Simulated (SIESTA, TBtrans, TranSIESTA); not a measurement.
# 1 layer of NaF(001) between Mo(100) leads: electron transport, first of a series, part 3 of 5

How does the conductance change along a series of junctions, the first being 1 layer of NaF(001) between Mo(100) leads? The current runs along the third cell vector; the first and last atoms are layers of the leads.

SIESTA 5.4.2, TranSIESTA 5.4.2 and TBtrans 5.4.2; LDA, numerical atomic orbitals (SZP), PseudoDojo norm-conserving files converted to PSML; Green functions with half-infinite leads (the session's first sound run).

So far, conductance (G₀): step 4 (T(E) at 0 V, 15 atoms, case layers 1) 0.0879. Also open channels of the lead: step 4 1.69.

## 5. Self-consistent junction, 0 V, 16 atoms, case layers 2

This step: LDA, numerical atomic orbitals (SZP), PseudoDojo norm-conserving files converted to PSML; open system by non-equilibrium Green functions (TranSIESTA 5.4.2).

System of this step: 2 layers of NaF(001) between Mo(100) leads. The cell holds 16 atoms: 12 Mo, 2 F and 2 Na. Cell: a = 3.160 Å, b = 3.160 Å, c = 24.730 Å, α = 90.0°, β = 90.0°, γ = 90.0°. Regions: left electrode layer, 4 atoms (4 Mo); scattering region, 8 atoms (4 Mo, 2 F and 2 Na); right electrode layer, 4 atoms (4 Mo). The structure's axis is c.

Changed here: layers 2.

DEV.fdf

```
SystemLabel DEV
NumberOfAtoms 16
NumberOfSpecies 3
%block ChemicalSpeciesLabel
  1 42 Mo
  2 9 F
  3 11 Na
%endblock ChemicalSpeciesLabel
LatticeConstant 1.0 Ang
%block LatticeVectors
  3.160000 0.000000 0.000000
  0.000000 3.160000 0.000000
  0.000000 0.000000 24.730000
%endblock LatticeVectors
AtomicCoordinatesFormat Ang
%block AtomicCoordinatesAndAtomicSpecies
  0.000000 0.000000 0.790000 1
  1.580000 1.580000 2.370000 1
  0.000000 0.000000 3.950000 1
  1.580000 1.580000 5.530000 1
  0.000000 0.000000 7.110000 1
  1.580000 1.580000 8.690000 1
  1.580000 1.580000 11.190000 2
  0.000000 0.000000 11.190000 3
  0.000000 0.000000 13.540000 2
  1.580000 1.580000 13.540000 3
  0.000000 0.000000 16.040000 1
  1.580000 1.580000 17.620000 1
  0.000000 0.000000 19.200000 1
  1.580000 1.580000 20.780000 1
  0.000000 0.000000 22.360000 1
  1.580000 1.580000 23.940000 1
%endblock AtomicCoordinatesAndAtomicSpecies
XC.Functional LDA
XC.Authors PW92
PAO.BasisSize SZP
PAO.EnergyShift 0.01 Ry
PAO.SplitNorm 0.15
Mesh.Cutoff 300 Ry
ElectronicTemperature 300 K
Spin non-polarized
MaxSCFIterations 200
SCF.MustConverge true
SCF.DM.Tolerance 0.002
SCF.H.Tolerance 0.03 eV
TS.SCF.DM.Tolerance 0.0001
TS.SCF.H.Tolerance 2.205e-04 Ry
SCF.Mixer.Method Pulay
SCF.Mixer.Weight 0.05
SCF.Mixer.History 10
WriteMullikenPop 1
%block kgrid.MonkhorstPack
  8 0 0 0.0
  0 8 0 0.0
  0 0 2 0.0
%endblock kgrid.MonkhorstPack
%block TS.Elecs
  Left
  Right
%endblock TS.Elecs
%block TS.Elec.Left
  HS ELEC.TSHS
  DM-init bulk
  chemical-potential Left
  semi-inf-direction -A3
  electrode-position 1
  bulk true
  Eta 0.0001 eV
  Out-of-core true
  tbt.Out-of-core false
%endblock TS.Elec.Left
%block TS.Elec.Right
  HS ELEC.TSHS
  DM-init bulk
  chemical-potential Right
  semi-inf-direction +A3
  electrode-position end -1
  bulk true
  Eta 0.0001 eV
  Out-of-core true
  tbt.Out-of-core false
%endblock TS.Elec.Right
%block TS.ChemPots
  Left
  Right
%endblock TS.ChemPots
%block TS.ChemPot.Left
  mu V/2
  contour.eq
    begin
      C-Left
      T-Left
    end
%endblock TS.ChemPot.Left
%block TS.Contour.C-Left
  part circle
  from -80.0 eV + V/2 to -10 kT + V/2
  points 40
  method g-legendre
%endblock TS.Contour.C-Left
%block TS.Contour.T-Left
  part tail
  from prev to inf
  points 10
  method g-fermi
%endblock TS.Contour.T-Left
%block TS.ChemPot.Right
  mu -V/2
  contour.eq
    begin
      C-Right
      T-Right
    end
%endblock TS.ChemPot.Right
%block TS.Contour.C-Right
  part circle
  from -80.0 eV - V/2 to -10 kT - V/2
  points 40
  method g-legendre
%endblock TS.Contour.C-Right
%block TS.Contour.T-Right
  part tail
  from prev to inf
  points 10
  method g-fermi
%endblock TS.Contour.T-Right
TS.Elecs.Neglect.Principal true
TS.Contours.Eq.Pole 2.5 eV
%block TS.Contours.nEq
  neq
%endblock TS.Contours.nEq
%block TS.Contour.nEq.neq
  part line
  from -|V|/2 - 5 kT to |V|/2 + 5 kT
  delta 0.02 eV
  method mid-rule
%endblock TS.Contour.nEq.neq
Diag.ParallelOverK true
SaveElectrostaticPotential true
DM.UseSaveDM true
SolutionMethod transiesta
TS.Voltage 0 eV
TS.SCF.dQ.Converge false
TS.Contours.nEq.Eta 0.005 eV
```

Command:

```bash
$ OMP_NUM_THREADS=1 mpirun -n 4 siesta DEV.fdf > s1.scf0.out
```

What it wrote:

```text
[...]
initatomlists: Number of atoms, orbitals, and projectors:     16   190   258
siesta: k-grid: Number of k-points = 77
ts: Voltage                                         =    0.0000 Volts
Attempting to read DM, EDM from TSDE file... Failed...
Attempting to read DM from file... Failed...
InitMesh: MESH = 36 x 36 x 270 = 349920
[...]
iscf     Eharris(eV)        E_KS(eV)     FreeEng(eV)     dDmax    Ef(eV) dHmax(eV)
[...]
ts-scf:   17   -33435.982818   -33435.769058   -33435.769058  0.000733 -3.852064  0.121125
[...]
ts-scf:   19   -33435.725238   -33435.767369   -33435.767369  0.000073 -3.852064  0.008502
ts-q:    86.869    54.839     1.145    54.839     1.145 -0.153E-02
ts-scf:   20   -33435.797359   -33435.782340   -33435.782340  0.000049 -3.852064  0.001560
[...]
SCF Convergence by DM+H criterion
max |DM_out - DM_in|         :     0.0000486145
max |H_out - H_in|      (eV) :     0.0015604687
     Q(TS) - Q(dev)          :    -0.0015345710
SCF cycle converged after 20 iterations
Total charge                  [Q]  :    199.99847
Excess charge                [dQ]  : -1.53457E-03
siesta:         Total =  -26785.271658
siesta:         Fermi =      -3.852064
Job completed
```

Run time: 94 s. Hardware: 4 MPI ranks of Arm Neoverse V1, shared host; peak memory 0.96 GiB.

The potential energy less E_F, planar mean oscillates, so the rows of the table below give means over windows of 1.6 Å about each position, cut where the curve ends. Its maxima inside the range that stand out by 2 % of the span (Å: eV): 1.6: -7.66, 3.2: -7.75, 4.8: -7.68, 6.3: -7.72, 7.9: -7.20, 10.1: 0.819, 12.4: 0.101, 14.7: 0.819, 16.9: -7.20, 18.4: -7.71, 20.0: -7.67, 21.5: -7.74, 23.2: -7.66. Its minima: 0.8: -27.7, 2.4: -27.8, 3.9: -27.8, 5.5: -27.7, 7.1: -27.6, 8.7: -27.0, 11.2: -14.6, 13.6: -14.6, 16.0: -27.0, 17.6: -27.6, 19.2: -27.7, 20.8: -27.8, 22.3: -27.8, 23.9: -27.7.

Electrostatic, planar mean. Potential energy less E_F, planar mean against z; means over each step:

```tsv
z (Å)	potential energy less E_F, planar mean (eV)
0.80	-16.7
2.40	-16.7
4.00	-16.7
5.60	-16.7
7.20	-16.6
8.80	-14.9
10.40	-3.17
12.00	-3.44
13.60	-6.63
15.20	-6.55
16.80	-16.5
18.40	-17.0
20.00	-17.0
21.60	-17.0
23.20	-17.0
```

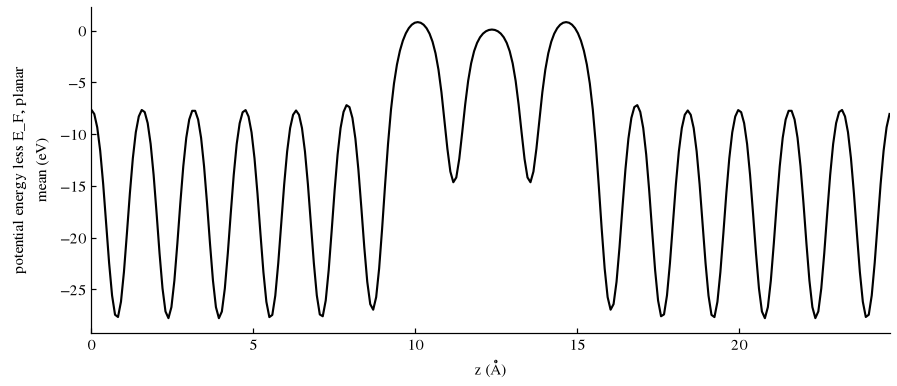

Potential energy less E_F, planar mean against z.

The open region is not held to a fixed charge; it ends 0.0015 electron under neutrality, which is small.

## 6. Transmission at zero bias, 16 atoms, case layers 2

This step: LDA, numerical atomic orbitals (SZP), PseudoDojo norm-conserving files converted to PSML; open system by non-equilibrium Green functions (TBtrans 5.4.2).

TBT.fdf

```
TS.Voltage 0 eV
%block TBT.k
  16 0 0 0.0
  0 16 0 0.0
  0 0 1 0.0
%endblock TBT.k
%block TBT.Contour.line
  from -1.02 eV to 1.02 eV
  delta 0.04 eV
  method mid-rule
%endblock TBT.Contour.line
TBT.T.Bulk true
TBT.DOS.Gf true
TBT.T.Eig 0
TBT.Elecs.Eta 0.0001 eV
%include DEV.fdf
```

Command:

```bash
$ OMP_NUM_THREADS=1 mpirun -n 4 tbtrans TBT.fdf > s1.tbt0.out
```

What it wrote:

```text
[set-up: chosen lines alone; mixer, timer, moment and ruler lines and repeats of a warning are left out throughout]
                           *  WELCOME TO TBtrans  *
reinit: Reading from file TBT.fdf
reinit: System Label: DEV
tbt: Number of transport k-points = 130
tbt: Electronic temperature (reference)             =  300.0000 K
tbt: No applied bias
tbt:           >> Electrodes <<
tbt: >> Left
tbt:   Chemical shift                               =    0.000000 eV
tbt:   Electronic temperature                       =  300.000000 K
[...]
tbt:   Chemical shift                               =    0.000000 eV
tbt:   Electronic temperature                       =  300.000000 K
tbt:   Electrode self-energy imaginary Eta          =  0.1000E-03 eV
ts:              >> TBtrans contour <<
 Left principal cell is perfect!
 Right principal cell is perfect!
Region (8): [A]-device
  [ 5 -- 12 ]
  [ 1 -- 4 ]
  [ 13 -- 16 ]
  [ 8 -- 12 ]
Region (2): [TRI] device region
tbt: [memory] sum of electrode and sparse: 4.336 MB
tbt: Estimated file size of DEV.TBT.nc: 4.890 MB
[...]
Currents (ensure entire Fermi function window):
Left -> Right, V [V] / I [A]:  0.00000     V /  0.00000     A
Left -> Right, V [V] / P [W]:  0.00000     V /  0.00000     W
```

It took 32 s on 4 MPI ranks; peak memory 0.18 GiB.

One spin. Table of transmission by energy, zero at the Fermi level:

```tsv
energy (eV)	transmission
-1.000	3.4e-4
-0.840	0.00140
-0.680	0.00168
-0.600	0.0194
-0.520	0.0182
-0.400	0.00122
-0.240	0.00170
-0.080	0.00791
0.000	0.00919
0.080	0.0110
0.240	0.0264
0.320	0.0711
0.400	0.0575
0.520	0.0520
0.680	0.0655
0.840	0.0842
1.000	0.0959
```

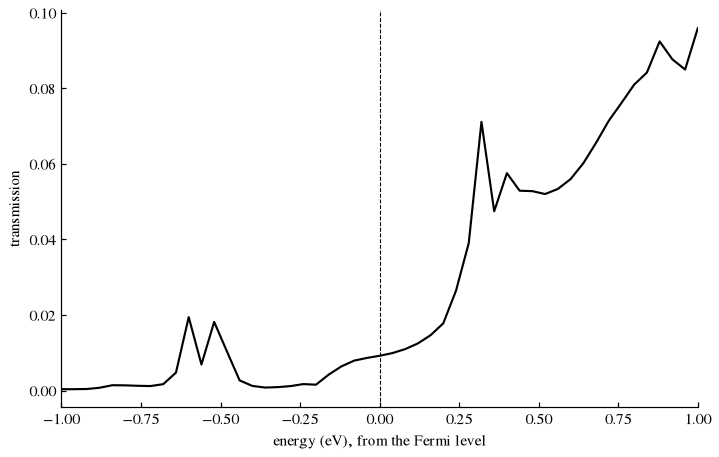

Transmission against energy.

The conductance is 0.00926 G0, 0.11 times that of the case layers 1. The thermopower is negative, since T(E) rises through the Fermi level. Per area that is a resistance of 0.139 Ω µm².

## 7. Self-consistent junction, 0 V, 19 atoms, case layers 3

This step: LDA, numerical atomic orbitals (SZP), PseudoDojo norm-conserving files converted to PSML; open system by non-equilibrium Green functions (TranSIESTA 5.4.2).

System of this step: 3 layers of NaF(001) between Mo(100) leads. The cell holds 19 atoms: 13 Mo, 3 F and 3 Na. Cell: a = 3.160 Å, b = 3.160 Å, c = 28.660 Å, α = 90.0°, β = 90.0°, γ = 90.0°. Regions: left electrode layer, 4 atoms (4 Mo); scattering region, 11 atoms (5 Mo, 3 F and 3 Na); right electrode layer, 4 atoms (4 Mo). The structure's axis is c.

Changed here: layers 3.

DEV.fdf: that of step 5 with these lines changed.

```diff
@@ -1,3 +1,3 @@
 SystemLabel DEV
-NumberOfAtoms 16
+NumberOfAtoms 19
 NumberOfSpecies 3
@@ -12,3 +12,3 @@
   0.000000 3.160000 0.000000
-  0.000000 0.000000 24.730000
+  0.000000 0.000000 28.660000
 %endblock LatticeVectors
@@ -26,8 +26,11 @@
   1.580000 1.580000 13.540000 3
-  0.000000 0.000000 16.040000 1
-  1.580000 1.580000 17.620000 1
-  0.000000 0.000000 19.200000 1
-  1.580000 1.580000 20.780000 1
-  0.000000 0.000000 22.360000 1
-  1.580000 1.580000 23.940000 1
+  1.580000 1.580000 15.890000 2
+  0.000000 0.000000 15.890000 3
+  1.580000 1.580000 18.390000 1
+  0.000000 0.000000 19.970000 1
+  1.580000 1.580000 21.550000 1
+  0.000000 0.000000 23.130000 1
+  1.580000 1.580000 24.710000 1
+  0.000000 0.000000 26.290000 1
+  1.580000 1.580000 27.870000 1
 %endblock AtomicCoordinatesAndAtomicSpecies
```

Command:

```bash
$ OMP_NUM_THREADS=1 mpirun -n 4 siesta DEV.fdf > s2.scf0.out
```

What it wrote:

```text
[...]
initatomlists: Number of atoms, orbitals, and projectors:     19   220   297
siesta: k-grid: Number of k-points = 77
ts: Voltage                                         =    0.0000 Volts
Attempting to read DM, EDM from TSDE file... Failed...
Attempting to read DM from file... Failed...
InitMesh: MESH = 36 x 36 x 300 = 388800
[...]
iscf     Eharris(eV)        E_KS(eV)     FreeEng(eV)     dDmax    Ef(eV) dHmax(eV)
[...]
ts-scf:   17   -37261.154535   -37261.127269   -37261.127269  0.000233 -3.848934  0.021880
[...]
ts-scf:   19   -37261.114122   -37261.116030   -37261.116030  0.000105 -3.848934  0.004156
ts-q:   116.873    54.839     1.142    54.839     1.145 -0.722E-03
ts-scf:   20   -37261.136248   -37261.126132   -37261.126132  0.000099 -3.848934  0.002518
[...]
SCF Convergence by DM+H criterion
max |DM_out - DM_in|         :     0.0000990450
max |H_out - H_in|      (eV) :     0.0025178675
     Q(TS) - Q(dev)          :    -0.0007215713
SCF cycle converged after 20 iterations
Total charge                  [Q]  :    229.99928
Excess charge                [dQ]  : -7.21571E-04
siesta:         Total =  -30610.615450
siesta:         Fermi =      -3.848934
Job completed
```

Wall time 1.8 min (4 MPI ranks); peak memory 1 GiB.

The potential energy less E_F, planar mean oscillates, so the rows of the table below give means over windows of 1.62 Å about each position, cut where the curve ends. Its first 14 maxima inside the range that stand out by 2 % of the span (Å: eV): 1.6: -7.74, 3.2: -7.65, 4.8: -7.71, 6.3: -7.72, 7.9: -7.20, 10.0: 0.799, 12.3: 0.0561, 14.7: 0.0635, 17.0: 0.815, 19.2: -7.14, 20.7: -7.68, 22.4: -7.65, 23.9: -7.71, 25.5: -7.64. Its first 14 minima: 0.8: -27.7, 2.4: -27.7, 3.9: -27.7, 5.5: -27.8, 7.1: -27.6, 8.7: -27.0, 11.2: -14.7, 13.6: -14.9, 15.9: -14.6, 18.4: -26.8, 20.0: -27.6, 21.6: -27.6, 23.1: -27.8, 24.7: -27.7.

Electrostatic, planar mean. The potential energy less E_F, planar mean by z; means over each step:

```tsv
z (Å)	potential energy less E_F, planar mean (eV)
0.81	-16.6
2.43	-16.6
4.05	-16.6
5.67	-16.7
7.29	-16.5
8.91	-14.3
10.53	-4.28
12.15	-2.42
13.77	-6.75
15.39	-5.72
17.01	-1.55
18.63	-15.8
20.25	-16.6
21.87	-16.8
23.49	-16.8
25.11	-16.8
26.73	-16.9
28.35	-20.1
```

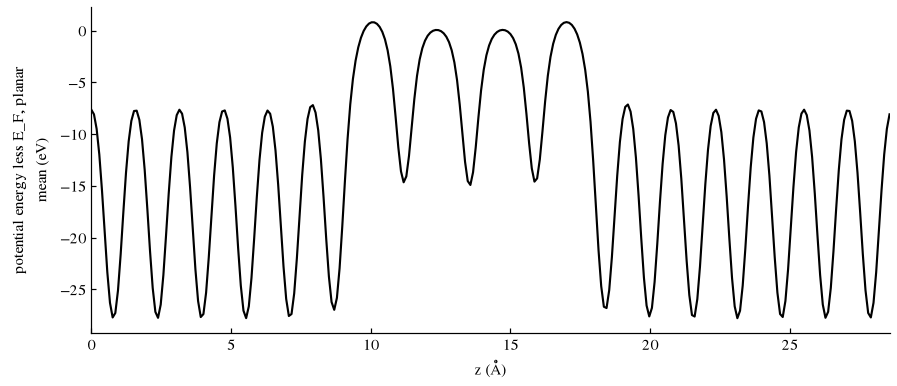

Potential energy less E_F, planar mean against z.

The open region is not held to a fixed charge; it ends 7.2e-4 electron under neutrality, which is small. The largest force on an atom between the electrode layers and over 3 Å from them is 1.3 eV/Å, so this geometry lies well off its minimum at this level.

## 8. T(E) at 0 V, 19 atoms, case layers 3

This step: LDA, numerical atomic orbitals (SZP), PseudoDojo norm-conserving files converted to PSML; open system by non-equilibrium Green functions (TBtrans 5.4.2).

TBT.fdf is that of step 6.

Command:

```bash
$ OMP_NUM_THREADS=1 mpirun -n 4 tbtrans TBT.fdf > s2.tbt0.out
```

What it wrote:

```text
[set-up: chosen lines alone; mixer, timer, moment and ruler lines and repeats of a warning are left out throughout]
                           *  WELCOME TO TBtrans  *
reinit: Reading from file TBT.fdf
reinit: System Label: DEV
tbt: Number of transport k-points = 130
tbt: Electronic temperature (reference)             =  300.0000 K
tbt: No applied bias
tbt:           >> Electrodes <<
tbt: >> Left
tbt:   Chemical shift                               =    0.000000 eV
tbt:   Electronic temperature                       =  300.000000 K
[...]
tbt:   Chemical shift                               =    0.000000 eV
tbt:   Electronic temperature                       =  300.000000 K
tbt:   Electrode self-energy imaginary Eta          =  0.1000E-03 eV
ts:              >> TBtrans contour <<
 Left principal cell is perfect!
 Right principal cell is perfect!
Region (11): [A]-device
  [ 5 -- 15 ]
  [ 1 -- 4 ]
  [ 16 -- 19 ]
  [ 12 -- 15 ]
Region (3): [TRI] device region
tbt: [memory] sum of electrode and sparse: 4.832 MB
tbt: Estimated file size of DEV.TBT.nc: 5.649 MB
[...]
Currents (ensure entire Fermi function window):
Left -> Right, V [V] / I [A]:  0.00000     V /  0.00000     A
Left -> Right, V [V] / P [W]:  0.00000     V /  0.00000     W
```

The job ended after 32 s (4 MPI ranks; peak memory 0.19 GiB).

One spin. Table of transmission by energy, zero at the Fermi level:

```tsv
energy (eV)	transmission
-1.000	5.3e-5
-0.880	3.1e-4
-0.760	5.6e-4
-0.640	0.00114
-0.520	0.00407
-0.400	0.00171
-0.280	3.7e-4
-0.160	0.00101
-0.040	0.00248
0.000	0.00278
0.040	0.00316
0.160	0.00571
0.280	0.0188
0.400	0.0362
0.520	0.0339
0.640	0.0426
0.760	0.0626
0.880	0.0802
1.000	0.100
```

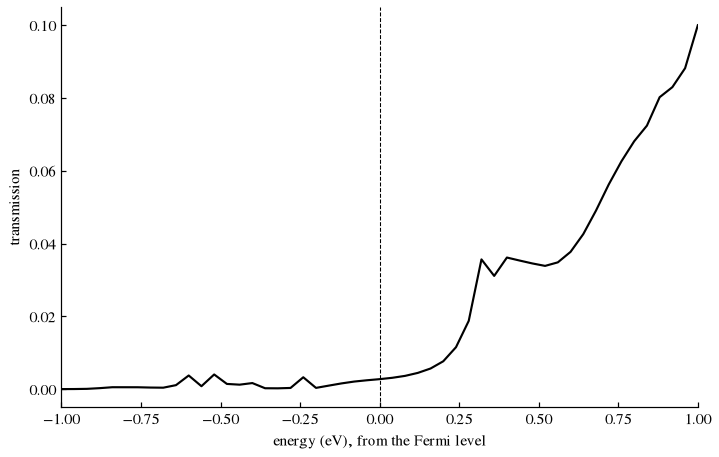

Transmission against energy.

The conductance is 0.00283 G0, 0.032 times that of the case layers 1. The thermopower is negative, since T(E) rises through the Fermi level. By hand: Mott's formula S = −(π²k²T/3e) d ln T/dE has the factor 7.33 µV/K × eV at 300 K; T(−0.05 eV) = 0.002388 and T(+0.05 eV) = 0.003291 give a slope of 3.20 per eV and S ≈ -23.5 µV/K, against -27.8 from the full integral. Per area that is a resistance of 0.455 Ω µm².

## 9. Self-consistent junction, 0 V, 20 atoms, case layers 4

This step: LDA, numerical atomic orbitals (SZP), PseudoDojo norm-conserving files converted to PSML; open system by non-equilibrium Green functions (TranSIESTA 5.4.2).

System of this step: 4 layers of NaF(001) between Mo(100) leads. The cell holds 20 atoms: 12 Mo, 4 F and 4 Na. Its edges and angles: a = 3.160 Å, b = 3.160 Å, c = 29.430 Å, α = 90.0°, β = 90.0°, γ = 90.0°. Regions: left electrode layer, 4 atoms (4 Mo); scattering region, 12 atoms (4 Mo, 4 F and 4 Na); right electrode layer, 4 atoms (4 Mo). The structure's axis is c.

Changed here: layers 4.

DEV.fdf: that of step 7 with these lines changed.

```diff
@@ -1,3 +1,3 @@
 SystemLabel DEV
-NumberOfAtoms 19
+NumberOfAtoms 20
 NumberOfSpecies 3
@@ -12,3 +12,3 @@
   0.000000 3.160000 0.000000
-  0.000000 0.000000 28.660000
+  0.000000 0.000000 29.430000
 %endblock LatticeVectors
@@ -28,9 +28,10 @@
   0.000000 0.000000 15.890000 3
-  1.580000 1.580000 18.390000 1
-  0.000000 0.000000 19.970000 1
-  1.580000 1.580000 21.550000 1
-  0.000000 0.000000 23.130000 1
-  1.580000 1.580000 24.710000 1
-  0.000000 0.000000 26.290000 1
-  1.580000 1.580000 27.870000 1
+  0.000000 0.000000 18.240000 2
+  1.580000 1.580000 18.240000 3
+  0.000000 0.000000 20.740000 1
+  1.580000 1.580000 22.320000 1
+  0.000000 0.000000 23.900000 1
+  1.580000 1.580000 25.480000 1
+  0.000000 0.000000 27.060000 1
+  1.580000 1.580000 28.640000 1
 %endblock AtomicCoordinatesAndAtomicSpecies
```

Command:

```bash
$ OMP_NUM_THREADS=1 mpirun -n 4 siesta DEV.fdf > s3.scf0.out
```

What it wrote:

```text
[...]
initatomlists: Number of atoms, orbitals, and projectors:     20   224   300
siesta: k-grid: Number of k-points = 77
ts: Voltage                                         =    0.0000 Volts
Attempting to read DM, EDM from TSDE file... Failed...
Attempting to read DM from file... Failed...
InitMesh: MESH = 36 x 36 x 320 = 414720
[...]
iscf     Eharris(eV)        E_KS(eV)     FreeEng(eV)     dDmax    Ef(eV) dHmax(eV)
[...]
ts-scf:   17   -37258.735417   -37258.832009   -37258.832009  0.000249 -3.854525  0.011492
[...]
ts-scf:   19   -37258.819838   -37258.807427   -37258.807427  0.000052 -3.854525  0.006907
ts-q:   118.876    54.839     1.141    54.839     1.141 -0.247E-02
ts-scf:   20   -37258.816534   -37258.811977   -37258.811977  0.000018 -3.854525  0.001477
[...]
SCF Convergence by DM+H criterion
max |DM_out - DM_in|         :     0.0000184274
max |H_out - H_in|      (eV) :     0.0014767338
     Q(TS) - Q(dev)          :    -0.0024744564
SCF cycle converged after 20 iterations
Total charge                  [Q]  :    231.99753
Excess charge                [dQ]  : -2.47446E-03
siesta:         Total =  -30608.301296
siesta:         Fermi =      -3.854525
Job completed
```

The job ended after 2 min (4 MPI ranks; peak memory 1 GiB).

The potential energy less E_F, planar mean oscillates, so the rows of the table below give means over windows of 2 Å about each position, cut where the curve ends. Its first 14 maxima inside the range that stand out by 2 % of the span (Å: eV): 1.6: -7.65, 3.1: -7.70, 4.8: -7.74, 6.3: -7.75, 7.9: -7.17, 10.1: 0.801, 12.3: 0.0597, 14.7: 0.0365, 17.1: 0.0602, 19.3: 0.802, 21.5: -7.17, 23.1: -7.75, 24.6: -7.74, 26.3: -7.70. Its first 14 minima: 0.8: -27.6, 2.4: -27.7, 4.0: -27.8, 5.5: -27.8, 7.1: -27.7, 8.6: -26.8, 11.2: -14.6, 13.5: -14.9, 15.9: -14.9, 18.2: -14.6, 20.8: -26.8, 22.3: -27.7, 23.9: -27.8, 25.5: -27.8.

Electrostatic, planar mean. The potential energy less E_F, planar mean by z; means over each step:

```tsv
z (Å)	potential energy less E_F, planar mean (eV)
0	-18.7
2	-16.5
4	-15.1
6	-17.4
8	-18.1
10	-3.48
12	-4.28
14	-5.44
16	-5.68
18	-5.33
20	-8.99
22	-16.0
24	-15.2
26	-17.6
28	-18.3
```

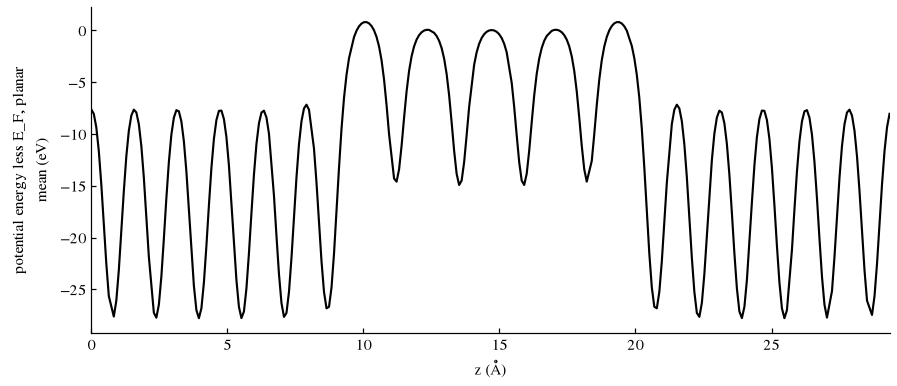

Potential energy less E_F, planar mean, plotted against z.

The open region is not held to a fixed charge; it ends 0.0025 electron under neutrality, which is small.

(Continued in part 4 of 5.)

[Logs are printed without paths, hosts, clocks, repeated set-up lines and the standing remarks that a program may print on its own settings, such as how far it seeks lower states.]

[Hosts, paths, dates, database ids (printed as entryN), source tags and the programs' standing remarks are cut or masked in the printed files.]

[The hand estimate by Mott's formula is printed only where it lies within 25 % of the full integral.]
